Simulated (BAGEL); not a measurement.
**H3S+ (SMILES [SH3+]): levels of theory compared**

Aim: a comparison of 5 runs (HF/3-21G, HF/6-31G*, PBE0/def2-SVP, CASSCF(8,7)/cc-pVDZ, RI-MP2/def2-TZVP) of H3S+. 

The results are computed with BAGEL 1.2.2.

8 further runs of the same task are left out: 1 that didn't finish, 7 set aside as unsound or not needed.

## Step 1: The system as given

H3S+: 4 atoms, total charge +1, spin state singlet. As SMILES, `[SH3+]`. The coordinates come from a GFN2-xTB relaxation.

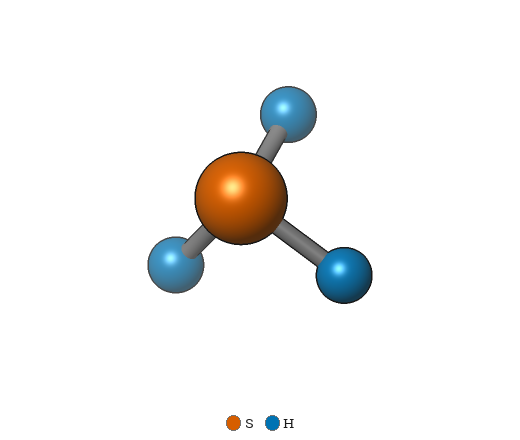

Viewed from a chosen angle; sulfur orange, hydrogen blue.

## Step 2: The energy at HF/3-21G (run 1)

input.json reads:

```json
{ "bagel" : [

{
  "title" : "molecule",
  "basis" : "3-21g",
  "df_basis" : "qzvpp-jkfit",
  "geometry" : [
    { "atom" : "S", "xyz" : [     0.56997919,    -0.19069226,    -0.84272337 ] },
    { "atom" : "H", "xyz" : [     1.60252555,     0.53086186,     1.38772038 ] },
    { "atom" : "H", "xyz" : [    -0.93380816,    -1.96140344,     0.23627246 ] },
    { "atom" : "H", "xyz" : [    -1.23871547,     1.62123384,    -0.78128837 ] }
  ]
},

{ "title" : "hf", "charge" : 1, "df" : "false" },

{ "title" : "print", "file" : "orbitals.molden", "orbitals" : "true" }

]}
```

Launch:

```sh
$ BAGEL_NUM_THREADS=1 BAGEL input.json > input.out
```

What it wrote:

```text
* using 1 threads per process

  ===============================================================
  ===============================================================

  *** Geometry ***

  { "atom" : "S", "xyz" : [      0.569979,     -0.190692,     -0.842723 ] },
  { "atom" : "H", "xyz" : [      1.602526,      0.530862,      1.387720 ] },
  { "atom" : "H", "xyz" : [     -0.933808,     -1.961403,      0.236272 ] },
  { "atom" : "H", "xyz" : [     -1.238715,      1.621234,     -0.781288 ] },

  Number of auxiliary basis functions:      182

  Since a DF basis is specified, we compute 2- and 3-index integrals:
    o Being stored without compression. Storage requirement is 0.001 GB

  Number of basis functions:       19
  Number of electrons      :       19

    * METHOD: MOLECULE                             0.02

  *** RHF ***

  === Nuclear Repulsion ===
    19.5431508085

      * DIIS with orbital gradients will be used.

  === RHF iteration (3-21g) ===
      0       -396.78572692          0.03210218           0.00
      1       -396.94159153          0.00951304           0.00
      2       -396.94883138          0.00192922           0.00
      3       -396.94941372          0.00052939           0.00
      4       -396.94945597          0.00006658           0.00
      5       -396.94945668          0.00001005           0.00
      6       -396.94945669          0.00000109           0.00
      7       -396.94945669          0.00000016           0.00
      8       -396.94945669          0.00000002           0.00
      9       -396.94945669          0.00000000           0.00
    * SCF iteration converged.

    * Permanent dipole moment:
           (    0.550164,    -0.184071,    -0.813500) a.u.

    * METHOD: HF                                   0.05

    * METHOD: PRINT                                0.00

  ===============================================================
```

It took 0.32 s on 1 thread of Intel Xeon 6975P-C (Granite Rapids), shared host; peak memory 0.078 GiB.

## Step 3: A single-point energy at HF/6-31G(d) (spherical functions) (run 2)

input.json reads:

```json
{ "bagel": [

{
  "title": "molecule",
  "basis": "6-31gs.json",
  "df_basis": "qzvpp-jkfit",
  "geometry": [
    { "atom": "S", "xyz": [  0.56997919, -0.19069226, -0.84272337 ] },
    { "atom": "H", "xyz": [  1.60252555,  0.53086186,  1.38772038 ] },
    { "atom": "H", "xyz": [ -0.93380816, -1.96140344,  0.23627246 ] },
    { "atom": "H", "xyz": [ -1.23871547,  1.62123384, -0.78128837 ] }
  ]
},
{ "title": "hf", "charge": 1, "df": false },
{ "title": "print", "file": "orbitals.molden", "orbitals": true }

]}
```

The basis set 6-31G* is read from a file made from the Basis Set Exchange's data (not shown).

Launch:

```sh
$ BAGEL_NUM_THREADS=1 BAGEL input.json > input.out
```

What it wrote:

```text
* using 1 threads per process

  ===============================================================
  ===============================================================

  *** Geometry ***

  { "atom" : "S", "xyz" : [      0.569979,     -0.190692,     -0.842723 ] },
  { "atom" : "H", "xyz" : [      1.602526,      0.530862,      1.387720 ] },
  { "atom" : "H", "xyz" : [     -0.933808,     -1.961403,      0.236272 ] },
  { "atom" : "H", "xyz" : [     -1.238715,      1.621234,     -0.781288 ] },

  Number of auxiliary basis functions:      182

  Since a DF basis is specified, we compute 2- and 3-index integrals:
    o Being stored without compression. Storage requirement is 0.001 GB

  Number of basis functions:       24
  Number of electrons      :       19

    * METHOD: MOLECULE                             0.02

  *** RHF ***

  === Nuclear Repulsion ===
    19.5431508085

      * DIIS with orbital gradients will be used.

  === RHF iteration (6-31gs.json) ===
      0       -398.56317097          0.03825555           0.02
      1       -398.91849670          0.01235807           0.02
      2       -398.93695427          0.00257610           0.02
      3       -398.93837527          0.00057071           0.02
      4       -398.93842270          0.00012671           0.03
      5       -398.93842589          0.00002519           0.02
      6       -398.93842600          0.00000482           0.02
      7       -398.93842600          0.00000089           0.03
      8       -398.93842600          0.00000024           0.02
      9       -398.93842600          0.00000003           0.02
     10       -398.93842600          0.00000001           0.02
    * SCF iteration converged.

    * Permanent dipole moment:
           (    0.387177,    -0.129529,    -0.572543) a.u.

    * METHOD: HF                                   0.29

    * METHOD: PRINT                                0.00

  ===============================================================
```

Run time: 0.62 s. Hardware: 1 thread of Intel Xeon 6975P-C (Granite Rapids), shared host; peak memory 0.078 GiB.

## Step 4: The energy at PBE0/def2-SVP (density fitting with qzvpp-jkfit) (run 3)

calc.json reads:

```json
{ "bagel": [

{
  "title": "molecule",
  "basis": "svp",
  "df_basis": "qzvpp-jkfit",
  "angstrom": true,
  "geometry": [
    { "atom": "S", "xyz": [    0.301620,   -0.100910,   -0.445950 ] },
    { "atom": "H", "xyz": [    0.848020,    0.280920,    0.734350 ] },
    { "atom": "H", "xyz": [   -0.494150,   -1.037930,    0.125030 ] },
    { "atom": "H", "xyz": [   -0.655500,    0.857920,   -0.413440 ] }
  ]
},
{ "title": "ks", "xc_func": "pbe0", "charge": 1 },
{ "title": "print", "file": "orbitals.molden", "orbitals": true }

]}
```

Launch:

```sh
$ BAGEL_NUM_THREADS=1 BAGEL calc.json > calc.out
```

What it wrote:

```text
* using 1 threads per process

  ===============================================================
  ===============================================================

  *** Geometry ***

  { "atom" : "S", "xyz" : [      0.569979,     -0.190692,     -0.842723 ] },
  { "atom" : "H", "xyz" : [      1.602526,      0.530862,      1.387720 ] },
  { "atom" : "H", "xyz" : [     -0.933808,     -1.961403,      0.236272 ] },
  { "atom" : "H", "xyz" : [     -1.238715,      1.621234,     -0.781288 ] },

  Number of auxiliary basis functions:      182

  Since a DF basis is specified, we compute 2- and 3-index integrals:
    o Being stored without compression. Storage requirement is 0.002 GB

  Number of basis functions:       33
  Number of electrons      :       19

    * METHOD: MOLECULE                             0.02

  *** Kohn-Sham DFT ***

    * Removing 4701 points whose weight is below 1.00e-10
    * Grid points: 54923

  === Nuclear Repulsion ===
    19.5431508050

       - DIIS with orbital gradients will be used.

  === KS iteration (pbe0 / svp) ===
      0       -392.81785948          0.09638827           0.04
      1       -396.04201807          0.13373344           0.03
      2       -397.59270895          0.11128371           0.03
      3       -399.38292274          0.01693070           0.03
      4       -399.39618125          0.00687944           0.03
      5       -399.39969200          0.00197781           0.03
      6       -399.40013673          0.00028145           0.03
      7       -399.40014546          0.00000866           0.03
      8       -399.40014547          0.00000044           0.03
      9       -399.40014547          0.00000010           0.03
     10       -399.40014547          0.00000003           0.03
     11       -399.40014547          0.00000000           0.03
    * SCF iteration converged.

    * Permanent dipole moment:
           (    0.410797,    -0.137424,    -0.607488) a.u.

    * METHOD: KS                                   0.44

    * METHOD: PRINT                                0.00

  ===============================================================
```

Run time: 0.76 s. Hardware: 1 thread of Intel Xeon 6975P-C (Granite Rapids), shared host; peak memory 0.12 GiB.

Run 4 isn't shown in full; the table further down has it.

## Step 5: Energy and forces at RI-MP2/def2-TZVP (density fitting with qzvpp-jkfit, cc-pv5z-ri for correlation) (run 5)

mp2.json reads:

```json
{ "bagel": [

{
  "title": "molecule",
  "basis": "def2-tzvp.json",
  "df_basis": "qzvpp-jkfit",
  "angstrom": false,
  "geometry": [
    { "atom": "S", "xyz": [     0.56997919,    -0.19069226,    -0.84272337 ] },
    { "atom": "H", "xyz": [     1.60252555,     0.53086186,     1.38772038 ] },
    { "atom": "H", "xyz": [    -0.93380816,    -1.96140344,     0.23627246 ] },
    { "atom": "H", "xyz": [    -1.23871547,     1.62123384,    -0.78128837 ] }
  ]
},

{
  "title": "force",
  "method": [
    { "title": "mp2", "charge": 1, "ncore": 5, "aux_basis": "cc-pv5z-ri" }
  ]
}

]}
```

The basis set def2-TZVP is read from a file made from the Basis Set Exchange's data (not shown).

Launch:

```sh
$ BAGEL_NUM_THREADS=1 BAGEL mp2.json > mp2.out
```

What it wrote:

```text
* using 1 threads per process

  ===============================================================
  ===============================================================

  *** Geometry ***

  { "atom" : "S", "xyz" : [      0.569979,     -0.190692,     -0.842723 ] },
  { "atom" : "H", "xyz" : [      1.602526,      0.530862,      1.387720 ] },
  { "atom" : "H", "xyz" : [     -0.933808,     -1.961403,      0.236272 ] },
  { "atom" : "H", "xyz" : [     -1.238715,      1.621234,     -0.781288 ] },

  Number of auxiliary basis functions:      182

  Since a DF basis is specified, we compute 2- and 3-index integrals:
    o Being stored without compression. Storage requirement is 0.004 GB

  Number of basis functions:       55
  Number of electrons      :       19

[... 17 lines left out ...]
    * SCF iteration converged.
[... 1 line left out ...]
    * Permanent dipole moment:
[... 13 lines left out ...]
      MP2 correlation energy:   -0.1766564010
[... 1 line left out ...]
    * Permanent dipole moment: MP2 unrelaxed
[... 2 lines left out ...]
  === Z-vector iteration ===

      0     0.00029181485337           0.00
      1     0.00008107246124           0.00
      2     0.00001247343118           0.00
      3     0.00000216236119           0.00
      4     0.00000024235728           0.00
      5     0.00000004203664           0.00
      6     0.00000000640275           0.00

    * Permanent dipole moment: MP2 relaxed
           (    0.350296,    -0.117171,    -0.518064) a.u.

  * Nuclear energy gradient

    o Atom   0
        x          0.0032794773
        y         -0.0010431398
        z         -0.0050196741
    o Atom   1
        x         -0.0001068087
        y          0.0006527063
        z          0.0023112313
    o Atom   2
        x         -0.0015532102
        y         -0.0007507048
        z          0.0016354583
    o Atom   3
        x         -0.0016194584
        y          0.0011411383
        z          0.0010729845

    * METHOD: FORCE                                0.65

  ===============================================================
```

Run time: 0.94 s. Hardware: 1 thread of Intel Xeon 6975P-C (Granite Rapids), shared host; peak memory 0.093 GiB.

## Step 6: Overview of the runs

| run | level | integral approximation | iteration cap | energy (Eh) | HOMO energy (eV) | LUMO energy (eV) | HOMO–LUMO gap (eV) | wall time |
| --- | --- | --- | --- | --- | --- | --- | --- | --- |
| 1 | HF/3-21G | none | – | -396.949457 | -21.43 | -2.88 | 18.55 | 0.32 s |
| 2 | HF/6-31G* (spherical functions) | none | – | -398.938426 | -21.51 | -3.05 | 18.46 | 0.62 s |
| 3 | PBE0/def2-SVP (density fitting with qzvpp-jkfit) | qzvpp-jkfit | – | -399.400145 | -18.24 | -6.67 | 11.57 | 0.76 s |
| 4 | CASSCF(8,7)/cc-pVDZ (density fitting with cc-pvtz-jkfit) | cc-pvtz-jkfit | 200 | -399.028015 | – | – | – | 0.7 s |
| 5 | RI-MP2/def2-TZVP (density fitting with qzvpp-jkfit, cc-pv5z-ri for correlation) | qzvpp-jkfit | – | -399.164449 | – | – | – | 0.94 s |

## Step 7: What came out

```
                                          quantity          value
                               run 5: total energy  -399.16445 Eh
run 5: correlation energy (5 core orbitals frozen)     -176.7 mEh
                   run 5: largest force on an atom     0.313 eV/Å
```

What this shows: Over runs 1, 2, 3 the HOMO–LUMO gap runs from 11.57 eV (PBE0/def2-SVP) to 18.55 eV (HF/3-21G). The two ends differ in method and basis. All runs together took 3.3 s, the longest 0.94 s.
